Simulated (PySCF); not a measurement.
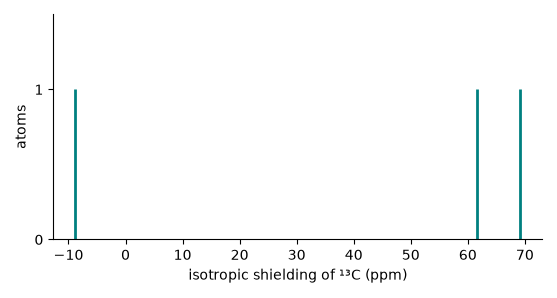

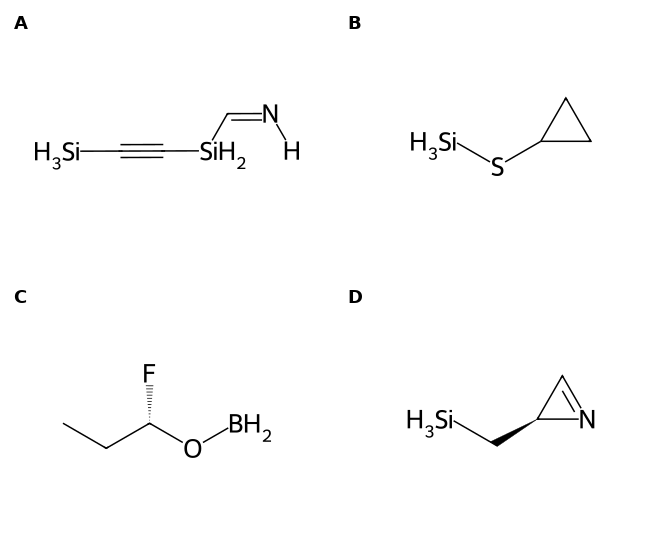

The sticks are computed shieldings of one of the molecules, for one fixed geometry (PBE0-D3(BJ)/def2-SVP) with near-equal lines merged to their mean. Low shielding means a high chemical shift. Method: GIAO PBE0/IGLO-III NMR shielding, non-relativistic, gas phase (PySCF 2.14.0).

Which molecule gives this pattern?

A, `[H]/N=C\[SiH2]C#C[SiH3]`. Its 3 C atoms give lines at −8.8, 61.6, 69.2 ppm.

Timing: 4 timed runs behind this (PBE0/IGLO-III NMR shielding; inputs of 12 to 14 atoms) needed 30 to 43 s of wall time each, on one thread of Arm Neoverse V1 or Arm Neoverse V2. The hosts were shared, so the times are rough.
